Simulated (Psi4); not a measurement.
# Single-point calculation of C2H2N2Sn

- system: C2H2N2Sn, SMILES N#[C][SnH2][C]#N
- method: B3LYP/def2-TZVPP, RKS, core potentials def2 (Psi4 1.11)

The geometry comes from this level: PBE0-D4/def2-TZVP.

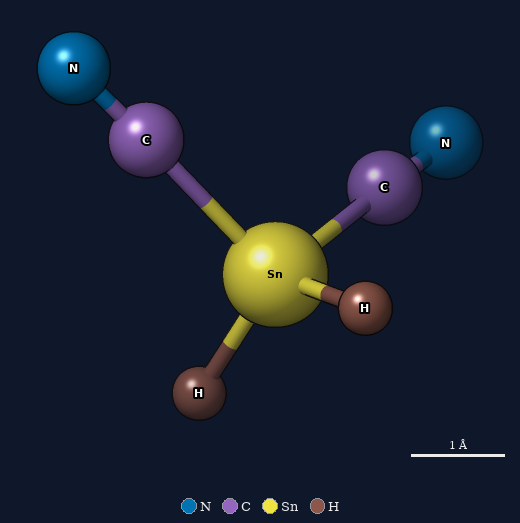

*The structure as given in the input (ball-and-stick view, seen at a tilt). Sticks mark near contacts.*

Bond lengths as drawn: C–N 1.15 Å, C–Sn 2.10 Å and H–Sn 1.69 Å.

### Key numbers

```tsv
quantity	value
outcome	converged
total energy	−401.311635 hartree
basis functions	202
HOMO	−9.81 eV
LUMO	−1.49 eV
dipole moment	4.73 D
hardware	1 thread of Intel Xeon @ 2.90GHz (Ice Lake), 16 GiB of memory available, shared host
wall time	14 s
peak memory	1 GiB
```

### The input (calc.py)
```python
import psi4

psi4.set_memory(1600000000)
psi4.set_num_threads(1)
psi4.core.set_output_file('run.log', False)

m = psi4.geometry("""
0 1
N      1.155100     2.513500    -0.842700
C      0.595900     1.521500    -0.671100
Sn    -0.453200    -0.278100    -0.416200
C      0.257200    -1.054400     1.399500
N      0.623600    -1.509700     2.391800
H     -2.095200     0.073600    -0.246800
H     -0.022200    -1.334400    -1.660100
symmetry c1
""")

options = {'basis': 'def2-TZVPP', 'scf_type': 'df', 'guess': 'sap'}
psi4.set_options(options)

E, wfn = psi4.energy("b3lyp", molecule=m, return_wfn=True)
print(f'total energy {E:.8f} hartree = {E * 27.211386:.5f} eV')
for k, v in sorted(psi4.core.scalar_variables().items()):
    print(f'{k:45s} {v:18.10f}')
```

Command:
```bash
python calc.py
```

### Log
```
=> Loading Basis Set <=

    Name: DEF2-TZVPP
    Role: ORBITAL
    Keyword: BASIS

    !!!  WARNING: ECP capability is in beta. Please check occupations closely.  !!!

         ---------------------------------------------------------
                                   SCF
                              RKS Reference
                        1 Threads,   1525 MiB Core
         ---------------------------------------------------------

  ==> Geometry <==

    Molecular point group: c1
    Full point group: C1

    Geometry (in Angstrom), charge = 0, multiplicity = 1:

       Center              X                  Y                   Z               Mass
    ------------   -----------------  -----------------  -----------------  -----------------
         N            1.277735052130     2.599479982140    -0.719702852001    14.003074004430
         C            0.718535052130     1.607479982140    -0.548102852001    12.000000000000
         SN          -0.330564947870    -0.192120017860    -0.293202852001   119.902201630000
         C            0.379835052130    -0.968420017860     1.522497147999    12.000000000000
         N            0.746235052130    -1.423720017860     2.514797147999    14.003074004430
         H           -1.972564947870     0.159579982140    -0.123802852001     1.007825032230
         H            0.100435052130    -1.248420017860    -1.537102852001     1.007825032230

  Running in c1 symmetry.

  Rotational constants: A =      0.15042  B =      0.06510  C =      0.04648 [cm^-1]
  Rotational constants: A =   4509.58894  B =   1951.64025  C =   1393.47031 [MHz]
  Nuclear repulsion =  198.071568986573311

  Charge       = 0
  Multiplicity = 1
  Electrons    = 50
  Nalpha       = 25
  Nbeta        = 25

  ==> Algorithm <==

  SCF Algorithm Type is DF.
  DIIS enabled.
  MOM disabled.
  Fractional occupation disabled.
  Guess Type is SAP.
  Energy threshold   = 1.00e-06
  Density threshold  = 1.00e-06
  Integral threshold = 1.00e-12

  ==> Primary Basis <==

  Basis Set: DEF2-TZVPP
    Blend: DEF2-TZVPP
    Number of shells: 72
    Number of basis functions: 202
    Number of Cartesian functions: 233
    Spherical Harmonics?: true
    Max angular momentum: 3

  Core potential: DEF2-TZVPP
    Number of shells: 4
    Number of ECP primitives: 18
    Number of ECP core electrons: 28
    Max angular momentum: 3

  ==> DFT Potential <==

   => LibXC <=

    Version 7.1.2

   => Composite Functional: B3LYP <=

    B3LYP Hyb-GGA Exchange-Correlation Functional

    Deriv               =              1
    GGA                 =           TRUE
    Meta                =          FALSE

    Exchange Hybrid     =           TRUE
    MP2 Hybrid          =          FALSE

   => Exchange Functionals <=

    0.0800   Slater exchange
    0.7200         Becke 88

   => Exact (HF) Exchange <=

    0.2000               HF

   => Correlation Functionals <=

    0.1900   Vosko, Wilk & Nusair (VWN5_RPA)
    0.8100   Lee, Yang & Parr

   => LibXC Density Thresholds  <==

    XC_HYB_GGA_XC_B3LYP:  1.00E-15

   => Molecular Quadrature <=

    Radial Scheme          =       TREUTLER
    Pruning Scheme         =           NONE
    Nuclear Scheme         =       TREUTLER

    Blocking Scheme        =         OCTREE
    BS radius alpha        =              1
    Pruning alpha          =              1
    Radial Points          =             75
    Spherical Points       =            302
    Total Points           =         152668
    Total Blocks           =           1213
    Max Points             =            256
    Max Functions          =            192
    Weights Tolerance      =       1.00E-15

   => Loading Basis Set <=

    Name: (DEF2-TZVPP AUX)
    Role: JKFIT
    Keyword: DF_BASIS_SCF

  ==> Integral Setup <==

  DFHelper Memory: AOs need 0.168 GiB; user supplied 0.514 GiB.
  SCF_SUBTYPE=INCORE selected. In-core MEM_DF algorithm will be used.
  Using in-core AOs.

  ==> MemDFJK: Density-Fitted J/K Matrices <==

    J tasked:                   Yes
    K tasked:                   Yes
    wK tasked:                   No
    Memory [MiB]:               526
    Algorithm:                 Core
    Schwarz Cutoff:           1E-12
    Mask sparsity (%):       8.2100
    Fitting Condition:        1E-10

   => Auxiliary Basis Set <=

  Basis Set: (DEF2-TZVPP AUX)
    Blend: DEF2-UNIVERSAL-JKFIT
    Number of shells: 158
    Number of basis functions: 558
    Number of Cartesian functions: 713
    Spherical Harmonics?: true
    Max angular momentum: 5

  Cached 100.0% of DFT collocation blocks in 0.604 [GiB].

  Minimum eigenvalue in the overlap matrix is 4.7533606429E-04.
  Reciprocal condition number of the overlap matrix is 8.3439738848E-05.
    Using symmetric orthogonalization.

  ==> Pre-Iterations <==

  ==> SAP guess <==

   => Molecular Quadrature <=

    Radial Scheme          =       TREUTLER
    Pruning Scheme         =           NONE
    Nuclear Scheme         =       TREUTLER

    Blocking Scheme        =         OCTREE
    BS radius alpha        =              1
    Pruning alpha          =              1
    Radial Points          =             75
    Spherical Points       =            302
    Total Points           =         152668
    Total Blocks           =           1213
    Max Points             =            256
    Max Functions          =            192
    Weights Tolerance      =       1.00E-15

   -------------------------------------------------------
    Irrep   Nso     Nmo     Nalpha   Nbeta   Ndocc  Nsocc
   -------------------------------------------------------
     A        202     202      25      25      25       0
   -------------------------------------------------------
    Total     202     202      25      25      25       0
   -------------------------------------------------------

  ==> Iterations <==

                           Total Energy        Delta E     RMS |[F,P]|

   @DF-RKS iter   1:    45.25558173106796    4.52556e+01   2.92183e-01 ADIIS
   @DF-RKS iter   2:  -389.28574137397476   -4.34541e+02   3.64860e-02 DIIS/ADIIS
   @DF-RKS iter   3:  -392.56619006554979   -3.28045e+00   2.02333e-02 DIIS/ADIIS
   @DF-RKS iter   4:  -392.85641471149580   -2.90225e-01   1.51039e-02 DIIS/ADIIS
   @DF-RKS iter   5:  -395.40259078971741   -2.54618e+00   1.39520e-02 DIIS/ADIIS
   @DF-RKS iter   6:  -401.01856770101750   -5.61598e+00   3.42989e-03 DIIS/ADIIS
   @DF-RKS iter   7:  -400.89614103618680    1.22427e-01   4.62926e-03 DIIS/ADIIS
   @DF-RKS iter   8:  -401.26396963926663   -3.67829e-01   1.62695e-03 DIIS/ADIIS
   @DF-RKS iter   9:  -401.31102514677656   -4.70555e-02   1.78057e-04 DIIS/ADIIS
   @DF-RKS iter  10:  -401.31126719974026   -2.42053e-04   1.47240e-04 DIIS/ADIIS
   @DF-RKS iter  11:  -401.31160795628745   -3.40757e-04   3.87821e-05 DIIS
   @DF-RKS iter  12:  -401.31163374548009   -2.57892e-05   7.98375e-06 DIIS
   @DF-RKS iter  13:  -401.31163499943614   -1.25396e-06   8.58536e-07 DIIS
   @DF-RKS iter  14:  -401.31163500913755   -9.70141e-09   3.17120e-07 DIIS
  Energy and wave function converged.

  ==> Post-Iterations <==

   Electrons on quadrature grid:
      Ntotal   =   50.0000237584 ; deviation = 2.376e-05

    Orbital Energies [Eh]
    ---------------------

    Doubly Occupied:

       1A    -14.342813     2A    -14.342807     3A    -10.220348
       4A    -10.220342     5A     -5.173041     6A     -3.515112
       7A     -3.513639     8A     -3.511483     9A     -1.101353
      10A     -1.099440    11A     -1.096904    12A     -1.093828
      13A     -1.093615    14A     -0.927320    15A     -0.926282
      16A     -0.628086    17A     -0.495783    18A     -0.447960
      19A     -0.408978    20A     -0.385142    21A     -0.380760
      22A     -0.371027    23A     -0.367631    24A     -0.365159
      25A     -0.360475

    Virtual:

      26A     -0.054619    27A     -0.054329    28A     -0.050151
      29A     -0.041770    30A     -0.006146    31A      0.007844
      32A      0.040539    33A      0.052824    34A      0.059824
      35A      0.083486    36A      0.086844    37A      0.117335
      38A      0.180478    39A      0.187874    40A      0.208642
      41A      0.245061    42A      0.248112    43A      0.265032
      44A      0.266144    45A      0.291486    46A      0.299851
      47A      0.304183    48A      0.317345    49A      0.329426
      50A      0.330923    51A      0.356853    52A      0.377561
      53A      0.392629    54A      0.400059    55A      0.461052
      56A      0.474493    57A      0.480608    58A      0.494707
      59A      0.498908    60A      0.597874    61A      0.605697
      62A      0.625466    63A      0.639654    64A      0.649922
      65A      0.650901    66A      0.681136    67A      0.698872
      68A      0.724361    69A      0.729518    70A      0.734786
      71A      0.784558    72A      0.814378    73A      0.821771
      74A      0.870749    75A      0.936355    76A      0.953383
      77A      0.961203    78A      0.961568    79A      0.987154
      80A      0.992856    81A      1.023893    82A      1.037553
      83A      1.064805    84A      1.117299    85A      1.122868
      86A      1.167467    87A      1.192868    88A      1.211089
      89A      1.213623    90A      1.223359    91A      1.238199
      92A      1.246770    93A      1.247468    94A      1.248306
      95A      1.331572    96A      1.420697    97A      1.423829
      98A      1.455233    99A      1.455764   100A      1.466112
     101A      1.502192   102A      1.538217   103A      1.567411
     104A      1.663265   105A      1.686760   106A      1.716989
     107A      1.746333   108A      1.901748   109A      1.942371
     110A      1.948826   111A      2.236650   112A      2.270237
     113A      2.283589   114A      2.284131   115A      2.296282
     116A      2.310488   117A      2.312609   118A      2.343903
     119A      2.435638   120A      2.437429   121A      2.442795
     122A      2.448757   123A      2.455570   124A      2.494797
     125A      2.565155   126A      2.600266   127A      2.638247
     128A      2.639159   129A      2.645318   130A      2.647176
     131A      2.741441   132A      2.804982   133A      2.828610
     134A      2.834438   135A      2.935220   136A      2.959466
     137A      2.984094   138A      2.995556   139A      2.999860
     140A      3.005497   141A      3.007260   142A      3.049245
     143A      3.197009   144A      3.197474   145A      3.201863
     146A      3.213821   147A      3.237379   148A      3.255262
     149A      3.318109   150A      3.357458   151A      3.362244
     152A      3.379683   153A      3.382311   154A      3.420442
     155A      3.431413   156A      3.463305   157A      3.483524
     158A      3.485650   159A      3.626274   160A      3.728205
     161A      3.812540   162A      3.853006   163A      3.895786
     164A      3.904986   165A      3.936964   166A      3.949547
     167A      3.949746   168A      3.951004   169A      3.957883
     170A      4.196330   171A      4.236206   172A      4.439187
     173A      4.456167   174A      4.456208   175A      4.465547
     176A      4.481119   177A      4.581478   178A      4.583052
     179A      4.584323   180A      4.588293   181A      4.612750
     182A      4.914293   183A      4.917615   184A      4.918089
     185A      4.920208   186A      5.427281   187A      5.444979
     188A      5.453552   189A      5.462723   190A      5.476492
     191A      5.476667   192A      5.774219   193A      5.788674
     194A     22.382921   195A     22.473931   196A     31.916490
     197A     32.001051   198A     36.800078   199A     37.110010
     200A     37.219830   201A     37.231234   202A    112.976365

    Final Occupation by Irrep:
              A
    DOCC [    25 ]
    NA   [    25 ]
    NB   [    25 ]

  @DF-RKS Final Energy:  -401.31163500913755

   => Energetics <=

    Nuclear Repulsion Energy =            198.0715689865733111
    One-Electron Energy =               -1020.9128875334001805
    Two-Electron Energy =                 456.6962911209904519
    DFT Exchange-Correlation Energy =     -35.1666075833011220
    Empirical Dispersion Energy =           0.0000000000000000
    VV10 Nonlocal Energy =                  0.0000000000000000
    Total Energy =                       -401.3116350091375466

Computation Completed

Properties will be evaluated at   0.000000,   0.000000,   0.000000 [a0]

Properties computed using the SCF density matrix

 Multipole Moments:

 ------------------------------------------------------------------------------------
     Multipole            Electronic (a.u.)      Nuclear  (a.u.)        Total (a.u.)
 ------------------------------------------------------------------------------------

 L = 1.  Multiply by 2.5417464519 to convert [e a0] to [Debye]
 Dipole X            :        -23.2230316           21.9462448           -1.2767868
 Dipole Y            :        -13.4958038           12.7541379           -0.7416659
 Dipole Z            :        -20.5977476           19.4654214           -1.1323262
 Magnitude           :                                                    1.8607567

 ------------------------------------------------------------------------------------

	total time  =         13 seconds =       0.22 minutes
```

### Standard output
```
total energy -401.31163501 hartree = -10920.24581 eV
CURRENT ENERGY                                   -401.3116350091
CURRENT REFERENCE ENERGY                         -401.3116350091
DD SOLVATION ENERGY                                 0.0000000000
DFT FUNCTIONAL TOTAL ENERGY                      -401.3116350091
DFT TOTAL ENERGY                                 -401.3116350091
DFT VV10 ENERGY                                     0.0000000000
DFT XC ENERGY                                     -35.1666075833
GRID ELECTRONS ALPHA                               25.0000118792
GRID ELECTRONS BETA                                25.0000118792
GRID ELECTRONS TOTAL                               50.0000237584
NUCLEAR REPULSION ENERGY                          198.0715689866
ONE-ELECTRON ENERGY                             -1020.9128875334
PCM POLARIZATION ENERGY                             0.0000000000
PE ENERGY                                           0.0000000000
SCF ITERATION ENERGY                             -401.3116350091
SCF ITERATIONS                                     14.0000000000
SCF TOTAL ENERGY                                 -401.3116350091
TWO-ELECTRON ENERGY                               456.6962911210
XC GRID RADIAL POINTS                              75.0000000000
XC GRID SPHERICAL POINTS                          302.0000000000
XC GRID TOTAL POINTS                           152668.0000000000
```

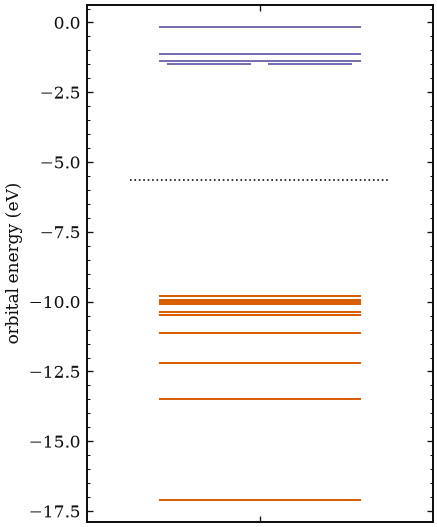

*Orbital energies near the frontier; the dotted line parts filled from empty levels, and levels within 0.02 eV of each other stand side by side.*

Highest filled −9.81 eV, lowest empty −1.49 eV, 8.32 eV apart.
